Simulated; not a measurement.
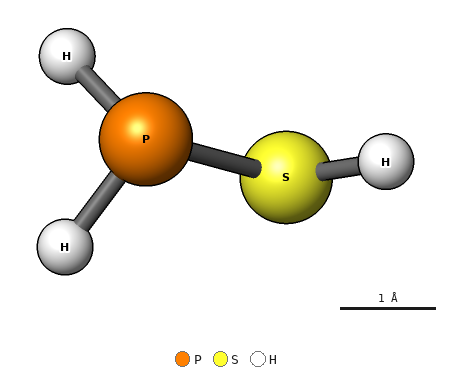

*The structure as given in the input (ball-and-stick view, seen at a tilt).*

PH3S: geometry relaxation

The run: geometry relaxation of PH3S, SMILES PS. Method and program: RKS PBE0-D4/def2-TZVP.

Log:
```
The last accepted step is kept in [file] (removed where the run ends without a failure and the disk answers)
Engine: dft, aarch64-unknown-linux-gnu
Functional definition: PBE0
  parameter a = 0.25
  parameter kappa = 0.804
  parameter beta = 0.06672455060314922
  exchange = (1 - a)*pbe_x(kappa = kappa, mu = beta*pi^2/3) + a*exact_x
  correlation = pbe_c(beta = beta)
685 factors; their error is unknown
mean field evaluation 1: about -20166.0088 eV, gradient 1.1e1 eV
mean field evaluation 2: about -20166.1951 eV, gradient 9.1e0 eV
mean field evaluation 4: about -20166.3851 eV, gradient 5.7e-1 eV
mean field evaluation 8: about -20166.4176 eV, gradient 1.0e-1 eV
mean field -20166.41759504 eV, -741.1021773289 hartree, gradient 3.8e-5 eV, S^2 0.000000; 0 other end points of the search recorded, 0 dependent functions left out
the calculation of the forces begins
reference -20166.41761905 eV, -741.1021782114 hartree; 17, 17 occupied and 75, 75 virtual orbitals, 685 factors
relax step   1: F+E_penalty+E_count = -20166.48760373 eV  Δ(F+E_penalty+E_count) = +0.000e0 eV  max|allowed force component| = 7.456e-1 eV/Å  Δτ_max = 0.0000 Å  (23 SCF iters, accepted)
these checks for a lower state are left out or cut short: starts, cluster_reference, orbital_swaps, neighbouring_geometries, increment
685 factors; their error is unknown
mean field evaluation 16: about -20166.4046 eV, gradient 1.4e0 eV
mean field -20166.44220846 eV, -741.1030818556 hartree, gradient 2.5e-5 eV, S^2 0.000000; 0 other end points of the search recorded, 0 dependent functions left out
the calculation of the forces begins
reference -20166.44223237 eV, -741.1030827339 hartree; 17, 17 occupied and 75, 75 virtual orbitals, 685 factors
relax step   2: F+E_penalty+E_count = -20166.51236556 eV  Δ(F+E_penalty+E_count) = -2.476e-2 eV  max|allowed force component| = 2.823e-1 eV/Å  Δτ_max = 0.0235 Å  (26 SCF iters, accepted)
these checks for a lower state are left out or cut short: starts, cluster_reference, orbital_swaps, neighbouring_geometries, increment
685 factors; their error is unknown
mean field -20166.44388594 eV, -741.1031435018 hartree, gradient 2.5e-5 eV, S^2 0.000000; 0 other end points of the search recorded, 0 dependent functions left out
the calculation of the forces begins
reference -20166.44390981 eV, -741.1031443788 hartree; 17, 17 occupied and 75, 75 virtual orbitals, 685 factors
relax step   3: F+E_penalty+E_count = -20166.51400415 eV  Δ(F+E_penalty+E_count) = -1.639e-3 eV  max|allowed force component| = 1.378e-1 eV/Å  Δτ_max = 0.0168 Å  (26 SCF iters, accepted)
these checks for a lower state are left out or cut short: starts, cluster_reference, orbital_swaps, neighbouring_geometries, increment
685 factors; their error is unknown
mean field evaluation 32: about -20166.4457 eV, gradient 9.1e-2 eV
mean field -20166.44572834 eV, -741.1032112085 hartree, gradient 2.5e-5 eV, S^2 0.000000; 0 other end points of the search recorded, 0 dependent functions left out
the calculation of the forces begins
reference -20166.44575219 eV, -741.1032120852 hartree; 17, 17 occupied and 75, 75 virtual orbitals, 685 factors
relax step   4: F+E_penalty+E_count = -20166.51591289 eV  Δ(F+E_penalty+E_count) = -1.909e-3 eV  max|allowed force component| = 1.783e-2 eV/Å  Δτ_max = 0.0212 Å  (27 SCF iters, accepted)
these checks for a lower state are left out or cut short: starts, cluster_reference, orbital_swaps, neighbouring_geometries, increment
685 factors; their error is unknown
mean field -20166.44584699 eV, -741.1032155691 hartree, gradient 2.5e-5 eV, S^2 0.000000; 0 other end points of the search recorded, 0 dependent functions left out
the calculation of the forces begins
reference -20166.44587086 eV, -741.1032164461 hartree; 17, 17 occupied and 75, 75 virtual orbitals, 685 factors
relax step   5: F+E_penalty+E_count = -20166.51602169 eV  Δ(F+E_penalty+E_count) = -1.088e-4 eV  max|allowed force component| = 1.717e-3 eV/Å  Δτ_max = 0.0067 Å  (27 SCF iters, accepted)
```

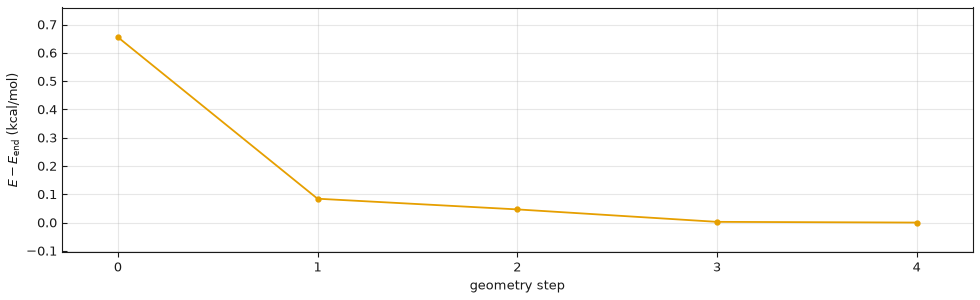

*Progress of the relaxation, step by step (the first geometry is step 0 here and step 1 in the log).*

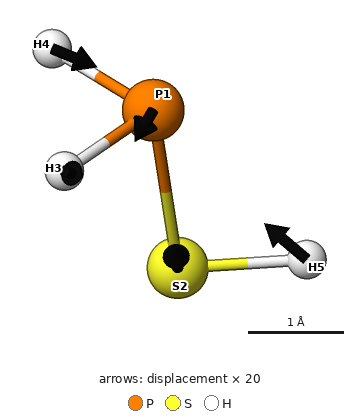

*The starting structure with the displacements as black arrows, magnified 20 times (ball-and-stick view, seen at a tilt). The two geometries are laid on each other by the best rigid fit.*

The energy falls by 0.66 kcal/mol in 4 geometry steps. Largest force component: 0.75 eV/Å at the start, 0.0017 eV/Å at the end. The atom that moves furthest after the best rigid fit is H5 (0.030 Å). Largest moves by element: H 0.030 Å, S 0.028 Å, P 0.021 Å. Among the contacts that change: P1–S2 2.157 → 2.116 Å, P1–H3 1.443 → 1.419 Å, S2–H5 1.362 → 1.342 Å. (Atoms are counted from 1 in the order of the input.)

```
685 factors; their error is unknown
mean field -20166.44584699 eV, -741.1032155691 hartree, gradient 2.5e-5 eV, S^2 0.000000; 1 other end points of the search recorded, 0 dependent functions left out
the calculation of the forces begins
reference -20166.44587086 eV, -741.1032164460 hartree; 17, 17 occupied and 75, 75 virtual orbitals, 685 factors
Total energy: -20166.51604555 eV, -741.1057953186 hartree
Atom 0 at    -0.460098    -0.498408     0.425200 Å, force    -0.000086     0.000437     0.001717 eV/Å
Atom 1 at     0.785267     0.959180    -0.470474 Å, force     0.000862     0.000867     0.001301 eV/Å
Atom 2 at     0.282857    -1.642253     0.032552 Å, force     0.000753    -0.001662    -0.000692 eV/Å
Atom 3 at    -1.380922    -0.635996    -0.646038 Å, force    -0.001516    -0.000123    -0.001104 eV/Å
Atom 4 at     0.822796     1.743877     0.617260 Å, force    -0.000012     0.000481    -0.001222 eV/Å
Dipole moment:    -0.061750    -0.057302     0.068663 e Å
```

Trajectory as extended XYZ (Å, eV, eV/Å), 5 frames, from step=1 to step=5:
```
5
Properties=species:S:1:pos:R:3:forces:R:3 step=1 energy=-20166.48760
P    -0.4735   -0.5006    0.4407    0.2626  -0.0816  -0.7456
S     0.7886    0.9823   -0.4862   -0.3035  -0.0928   0.6693
H     0.2828   -1.6602    0.0334   -0.2046   0.3739   0.1560
H    -1.3918   -0.6547   -0.6608    0.2644   0.0890   0.3524
H     0.8438    1.7597    0.6313   -0.0188  -0.2886  -0.4321
5
Properties=species:S:1:pos:R:3:forces:R:3 step=2 energy=-20166.51237
P    -0.4688   -0.5007    0.4327    0.1055  -0.0221  -0.2823
S     0.7782    0.9628   -0.4784   -0.0800   0.0314   0.2689
H     0.2913   -1.6425    0.0367   -0.1176   0.1102   0.0496
H    -1.3833   -0.6354   -0.6547    0.0922  -0.0167   0.1384
H     0.8326    1.7422    0.6220   -0.0001  -0.1028  -0.1747
5
Properties=species:S:1:pos:R:3:forces:R:3 step=3 energy=-20166.51400
P    -0.4603   -0.4994    0.4187   -0.0402   0.0245   0.1378
S     0.7804    0.9670   -0.4646    0.0318  -0.0421  -0.1336
H     0.2758   -1.6482    0.0336    0.0645   0.0019  -0.0210
H    -1.3822   -0.6481   -0.6476   -0.0092   0.0456  -0.0482
H     0.8363    1.7551    0.6183   -0.0469  -0.0300   0.0650
5
Properties=species:S:1:pos:R:3:forces:R:3 step=4 energy=-20166.51591
P    -0.4598   -0.4961    0.4238   -0.0095  -0.0036   0.0149
S     0.7821    0.9621   -0.4739    0.0022   0.0005   0.0066
H     0.2834   -1.6407    0.0359    0.0064  -0.0107  -0.0076
H    -1.3799   -0.6367   -0.6469   -0.0091  -0.0041  -0.0102
H     0.8241    1.7378    0.6197    0.0099   0.0178  -0.0037
5
Properties=species:S:1:pos:R:3:forces:R:3 step=5 energy=-20166.51602
P    -0.4601   -0.4984    0.4252   -0.0001   0.0004   0.0017
S     0.7853    0.9592   -0.4705    0.0009   0.0009   0.0013
H     0.2829   -1.6423    0.0326    0.0008  -0.0017  -0.0007
H    -1.3809   -0.6360   -0.6460   -0.0015  -0.0001  -0.0011
H     0.8228    1.7439    0.6173    0.0000   0.0005  -0.0012
```

This output came from the following input.

The input:
```yaml
crystal:
  periodic: [false, false, false]
  atoms:
    - { symbol: P, position_ang: [-0.473455, -0.500643, 0.440746] }
    - { symbol: S, position_ang: [0.788644, 0.982314, -0.486201] }
    - { symbol: H, position_ang: [0.282778, -1.660244, 0.033443] }
    - { symbol: H, position_ang: [-1.391821, -0.654738, -0.660758] }
    - { symbol: H, position_ang: [0.843754, 1.759711, 0.63127] }
basis:
  gaussian: { orbitals: def2-TZVP }
hamiltonian:
  xc: pbe0
  dispersion: d4
output:
  forces: true
relax:
  f_tol: 0.003
  max_steps: 120
```

Launch command:
```bash
dft run input.yaml --threads 1 --pin off --max-ram 2560MiB --backend cpu --events-out ev --progress --plain --runs-dir out
```

Summary:

- outcome: converged
- total energy: −20166.5160 eV
- mean-field energy: −20166.4459 eV
- largest force (length of the vector) at the end: 0.002 eV/Å
- hardware: 1 thread of Arm Neoverse N1, 98 GiB of memory available, shared host
- wall time: 18 s
- peak memory: 0.14 GiB
